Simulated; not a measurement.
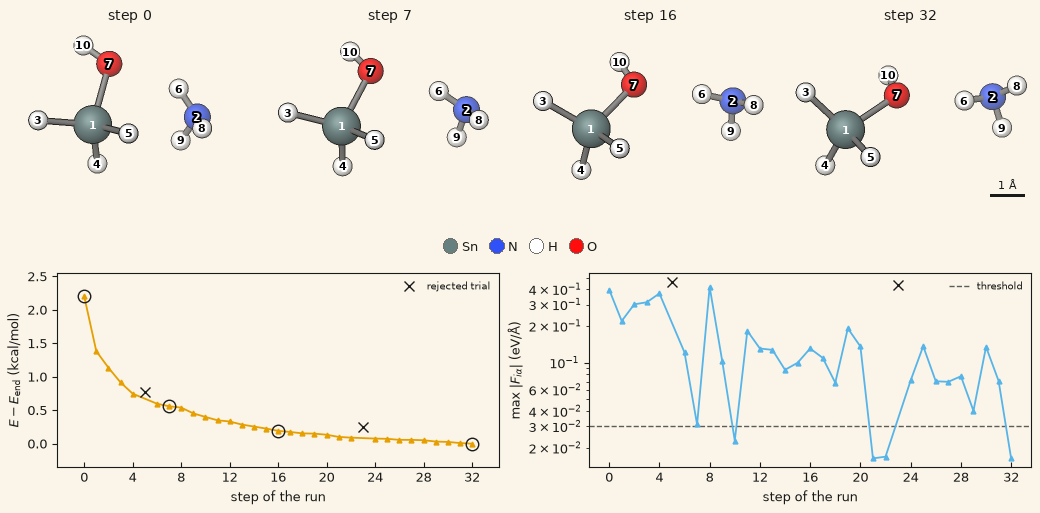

Frames of a relaxation of SnNH7O, marked on the history of the run. The picture is a ball-and-stick view, seen at a tilt.

The run was meant to prepare an end point of a later path (reaction) calculation, from a guessed geometry; whether the relaxed structure still is that end point isn't judged here.

Theory: RKS B3LYP/def2-mTZVP.

Input file:
```yaml
crystal:
  periodic: [false, false, false]
  atoms:
    - { symbol: Sn, position_ang: [-0.945831, 0.816178, -0.474913] }
    - { symbol: "N", position_ang: [1.000865, -1.328654, 1.3192] }
    - { symbol: H, position_ang: [-1.746625, 1.862619, -1.582346] }
    - { symbol: H, position_ang: [-1.802641, -0.656639, -0.301418] }
    - { symbol: H, position_ang: [-0.635359, 1.591589, 1.015321] }
    - { symbol: H, position_ang: [1.406701, -0.906598, 0.488093] }
    - { symbol: O, position_ang: [0.878576, 0.413518, -1.278946] }
    - { symbol: H, position_ang: [0.757905, -0.597624, 1.977425] }
    - { symbol: H, position_ang: [0.161211, -1.830927, 1.056388] }
    - { symbol: H, position_ang: [0.925299, 0.636539, -2.218904] }
basis:
  gaussian: { orbitals: def2-mTZVP }
hamiltonian:
  xc: b3lyp
relax:
  f_tol: 0.03
  max_steps: 50
```

Command:
```bash
dft run input.yaml --threads 2 --pin off --max-ram 3072MiB --backend cpu --events-out ev --progress --plain --runs-dir out
```

Question: Describe the path.

Answer: H8 moves most after the best rigid fit: 1.82 Å. By element the largest moves are H 1.82 Å, O 1.01 Å, Sn 0.88 Å, N 0.88 Å. Among the contacts that change: Sn1–O7 2.034 → 2.005 Å, Sn1–H3 1.721 → 1.716 Å. Bond angles that change, for instance: H5–Sn1–O7 105.8° → 102.1°, H3–Sn1–O7 106.5° → 108.6°, H6–N2–H8 109.1° → 107.1°. Among other motions, groups turn about Sn1–O7 by about 40°. After 30 accepted moves (32 points after the start) the energy has fallen by 2.20 kcal/mol. Largest force component: 0.4 eV/Å at the start, 0.016 eV/Å at the end. The line search rejected the trial steps at points 5, 23 of the run, counted from 0. The forces were under the threshold at step 10 (counted from 0), but the run went on from there. From step 0 to 7: H8 moves most (0.61 Å), energy −1.64 kcal/mol. From step 7 to 16: H atoms move most (0.68 Å), energy −0.37 kcal/mol. From step 16 to 32: H8 moves most (0.64 Å), energy −0.19 kcal/mol.

Limits of the set-up: the start holds two separate molecules, 2.3 Å apart at their closest, whose relative position is a soft coordinate and is computed without a dispersion correction.

The B3LYP/def2-mTZVP relaxation behind this (10 atoms in its input) took 83 s of wall time on 2 threads of Intel Xeon Platinum 8375C (Ice Lake), with a peak memory of 0.24 GiB. The host was shared, so the time is rough. The program was a development build.
